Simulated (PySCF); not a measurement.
# Run report: AlMgClF2 (charge +2), geometry relaxation

The run: geometry relaxation of AlMgClF2, charge +2. Method and program: PBE0-D3(BJ)/def2-SVP geometry optimisation, gas phase (PySCF 2.14.0).

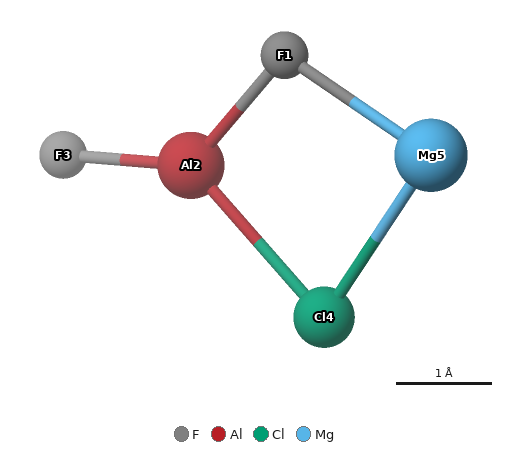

**Figure 1.** The input geometry (ball-and-stick view, seen at a tilt; atoms are numbered from 1 in the order of the input). Sticks mark near contacts.

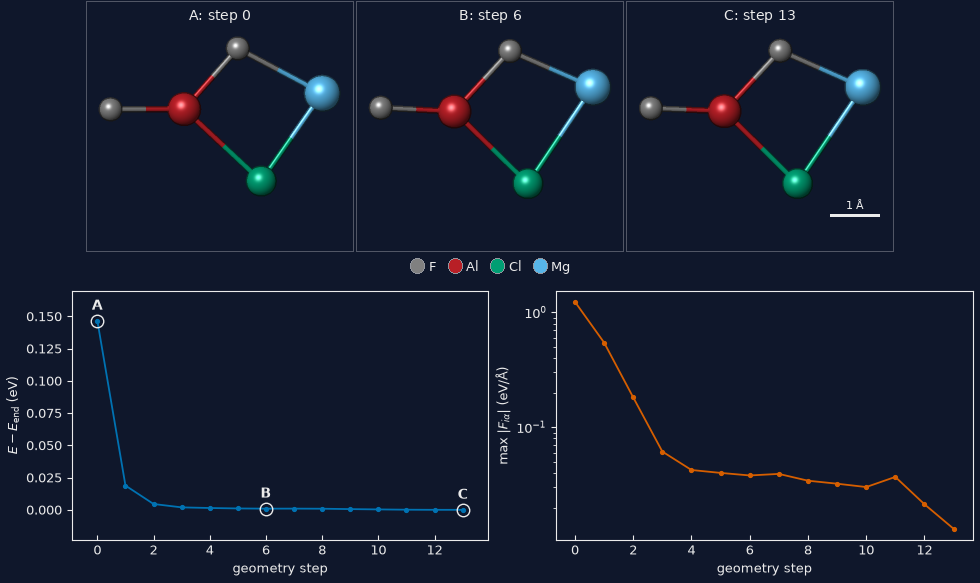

**Figure 2.** Frames of the relaxation (ball-and-stick view, seen at a tilt) above the curves, on which the letters mark them (steps are counted from 0).

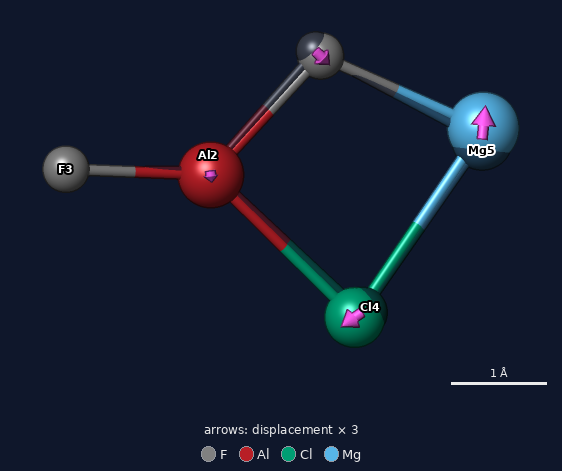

**Figure 3.** Start (faint) and end (solid) with the displacements as pink arrows, magnified 3 times (ball-and-stick view, seen at a tilt). The two geometries are laid on each other by the best rigid fit. The atom that moves furthest after the best rigid fit is Mg5 (0.12 Å). Largest moves by element: Mg 0.12 Å, Cl 0.09 Å, F 0.07 Å, Al 0.04 Å. Among the contacts that change: Cl4–Mg5 2.270 → 2.465 Å, F1–Mg5 2.055 → 1.942 Å, Al2–Cl4 2.233 → 2.175 Å, F1–Al2 1.729 → 1.759 Å. Among the angles that change: Al2–F1–Mg5 106.3° → 111.5°, F1–Mg5–Cl4 80.2° → 77.1°, Al2–Cl4–Mg5 84.7° → 82.3°. The energy falls by 0.147 eV in 13 geometry steps. Largest force component: 1.2 eV/Å at the start, 0.013 eV/Å at the end. (Atoms are counted from 1 in the order of the input.)

These pictures come from the run below.

### Input file
```
{"job": {"xc": "PBE0", "basis": "def2-SVP", "d3": "d3bj", "grid": 1, "kind": "geom"}, "charge": 2, "multiplicity": 1}
F      0.617940    -1.224994     0.218664
Al     0.153381     0.368424    -0.264878
F     -1.150748     0.968488    -0.982548
Cl     2.097211     1.121977     0.534073
Mg     2.477638    -1.050161     1.074432
```

The first line tells a small driver script what to run in PySCF; the rest is the geometry in Å.

Launched with:
```bash
OMP_NUM_THREADS=1 python <driver script> task.json out
```

### Log
```
step   0  E = -1100.89523980  max force = 0.024012
step   1  E = -1100.89993601  max force = 0.010623
step   2  E = -1100.90046222  max force = 0.003541
step   3  E = -1100.90055823  max force = 0.001195
step   4  E = -1100.90057587  max force = 0.000826
step   5  E = -1100.90058896  max force = 0.000780
step   6  E = -1100.90059473  max force = 0.000741
step   7  E = -1100.90059377  max force = 0.000764
step   8  E = -1100.90059667  max force = 0.000667
step   9  E = -1100.90060746  max force = 0.000627
step  10  E = -1100.90061639  max force = 0.000588
step  11  E = -1100.90062446  max force = 0.000720
step  12  E = -1100.90062765  max force = 0.000417
step  13  E = -1100.90062822  max force = 0.000254
optimisation converged
```

### Trajectory as extended XYZ (Å, eV, eV/Å), 14 frames, from step=0 to step=13
```
5
Properties=species:S:1:pos:R:3:forces:R:3 step=0 energy=-29956.88534
F     0.6179   -1.2250    0.2187    0.6048   0.0220   0.2805
Al    0.1534    0.3684   -0.2649    0.1351   0.0827   0.0505
F    -1.1507    0.9685   -0.9826   -0.0957   0.1055  -0.0698
Cl    2.0972    1.1220    0.5341   -0.4480   1.0246  -0.3701
Mg    2.4776   -1.0502    1.0744   -0.1962  -1.2347   0.1089
5
Properties=species:S:1:pos:R:3:forces:R:3 step=1 energy=-29957.01313
F     0.7251   -1.1906    0.2596   -0.5462   0.0309  -0.2668
Al    0.1827    0.4121   -0.2624    0.0072  -0.0303   0.0026
F    -1.1685    0.8926   -0.9921   -0.0114  -0.0149  -0.0143
Cl    2.0386    1.2309    0.5010    0.0337  -0.0342   0.0427
Mg    2.4167   -1.1612    1.0731    0.5168   0.0485   0.2357
5
Properties=species:S:1:pos:R:3:forces:R:3 step=2 energy=-29957.02745
F     0.7061   -1.1904    0.2499   -0.1821   0.0748  -0.0999
Al    0.1842    0.4173   -0.2646    0.0035  -0.0702   0.0118
F    -1.1689    0.8883   -0.9976    0.0037   0.0118  -0.0114
Cl    2.0438    1.2291    0.5094    0.0022  -0.0715   0.0290
Mg    2.4295   -1.1607    1.0820    0.1727   0.0550   0.0704
5
Properties=species:S:1:pos:R:3:forces:R:3 step=3 energy=-29957.03006
F     0.6964   -1.1884    0.2442   -0.0286   0.0371  -0.0224
Al    0.1843    0.4186   -0.2673   -0.0137  -0.0615   0.0070
F    -1.1656    0.8923   -1.0048    0.0135   0.0193  -0.0086
Cl    2.0444    1.2227    0.5180    0.0095  -0.0455   0.0246
Mg    2.4351   -1.1615    1.0890    0.0193   0.0505  -0.0007
5
Properties=species:S:1:pos:R:3:forces:R:3 step=4 energy=-29957.03054
F     0.6929   -1.1885    0.2417    0.0116   0.0047   0.0007
Al    0.1841    0.4169   -0.2695   -0.0169  -0.0396   0.0043
F    -1.1603    0.8988   -1.0117    0.0142   0.0162  -0.0085
Cl    2.0429    1.2181    0.5248    0.0124  -0.0238   0.0212
Mg    2.4350   -1.1616    1.0938   -0.0213   0.0425  -0.0178
5
Properties=species:S:1:pos:R:3:forces:R:3 step=5 energy=-29957.03090
F     0.6902   -1.1907    0.2387    0.0342  -0.0270   0.0152
Al    0.1839    0.4124   -0.2732   -0.0127  -0.0058   0.0027
F    -1.1501    0.9091   -1.0242    0.0108   0.0065  -0.0095
Cl    2.0387    1.2130    0.5359    0.0079   0.0002   0.0147
Mg    2.4319   -1.1601    1.1018   -0.0401   0.0260  -0.0231
5
Properties=species:S:1:pos:R:3:forces:R:3 step=6 energy=-29957.03105
F     0.6904   -1.1949    0.2366    0.0345  -0.0381   0.0160
Al    0.1840    0.4058   -0.2779   -0.0037   0.0218   0.0029
F    -1.1376    0.9166   -1.0410    0.0052  -0.0055  -0.0110
Cl    2.0310    1.2112    0.5488   -0.0040   0.0166   0.0074
Mg    2.4269   -1.1550    1.1125   -0.0320   0.0052  -0.0152
5
Properties=species:S:1:pos:R:3:forces:R:3 step=7 energy=-29957.03103
F     0.6947   -1.2009    0.2354    0.0205  -0.0301   0.0064
Al    0.1844    0.3964   -0.2846    0.0075   0.0393   0.0043
F    -1.1227    0.9173   -1.0652   -0.0010  -0.0170  -0.0124
Cl    2.0173    1.2146    0.5649   -0.0213   0.0272  -0.0005
Mg    2.4208   -1.1436    1.1287   -0.0056  -0.0194   0.0023
5
Properties=species:S:1:pos:R:3:forces:R:3 step=8 energy=-29957.03111
F     0.7021   -1.2052    0.2359    0.0012  -0.0085  -0.0078
Al    0.1850    0.3891   -0.2899    0.0132   0.0343   0.0057
F    -1.1142    0.9084   -1.0846   -0.0036  -0.0204  -0.0124
Cl    2.0038    1.2224    0.5754   -0.0318   0.0251  -0.0033
Mg    2.4179   -1.1310    1.1423    0.0211  -0.0304   0.0177
5
Properties=species:S:1:pos:R:3:forces:R:3 step=9 energy=-29957.03140
F     0.7085   -1.2063    0.2374   -0.0113   0.0163  -0.0185
Al    0.1855    0.3869   -0.2921    0.0113   0.0106   0.0063
F    -1.1140    0.8957   -1.0929   -0.0019  -0.0160  -0.0108
Cl    1.9959    1.2305    0.5780   -0.0303   0.0143   0.0006
Mg    2.4188   -1.1231    1.1487    0.0323  -0.0252   0.0224
5
Properties=species:S:1:pos:R:3:forces:R:3 step=10 energy=-29957.03164
F     0.7154   -1.2066    0.2381   -0.0126   0.0302  -0.0219
Al    0.1862    0.3847   -0.2949    0.0051  -0.0115   0.0048
F    -1.1136    0.8806   -1.1034    0.0006  -0.0092  -0.0088
Cl    1.9861    1.2392    0.5822   -0.0232   0.0074   0.0061
Mg    2.4205   -1.1143    1.1571    0.0302  -0.0170   0.0199
5
Properties=species:S:1:pos:R:3:forces:R:3 step=11 energy=-29957.03186
F     0.7298   -1.2087    0.2381   -0.0111   0.0370  -0.0243
Al    0.1874    0.3762   -0.3032   -0.0007  -0.0277   0.0025
F    -1.1058    0.8551   -1.1322    0.0006  -0.0012  -0.0060
Cl    1.9618    1.2551    0.5972   -0.0161   0.0015   0.0092
Mg    2.4214   -1.0941    1.1792    0.0272  -0.0096   0.0186
5
Properties=species:S:1:pos:R:3:forces:R:3 step=12 energy=-29957.03195
F     0.7335   -1.2083    0.2373   -0.0026   0.0212  -0.0172
Al    0.1873    0.3742   -0.3051   -0.0055  -0.0214  -0.0014
F    -1.1047    0.8490   -1.1384    0.0023   0.0004  -0.0043
Cl    1.9556    1.2585    0.6009   -0.0100   0.0033   0.0114
Mg    2.4230   -1.0898    1.1844    0.0158  -0.0035   0.0115
5
Properties=species:S:1:pos:R:3:forces:R:3 step=13 energy=-29957.03196
F     0.7334   -1.2073    0.2369    0.0052  -0.0010  -0.0088
Al    0.1869    0.3738   -0.3052   -0.0089  -0.0062  -0.0062
F    -1.1051    0.8496   -1.1381    0.0037  -0.0008  -0.0034
Cl    1.9554    1.2578    0.6007   -0.0066   0.0073   0.0131
Mg    2.4240   -1.0902    1.1848    0.0066   0.0006   0.0053
```

### Summary

| quantity | value |
| --- | --- |
| outcome | converged |
| total energy | −1100.900628 hartree |
| point group | Cs |
| hardware | 1 CPU thread, shared host |
| wall time | 51 s |
| peak memory | 0.43 GiB |

Hardware used: one thread of Arm Neoverse N1. The machine was shared with other jobs.
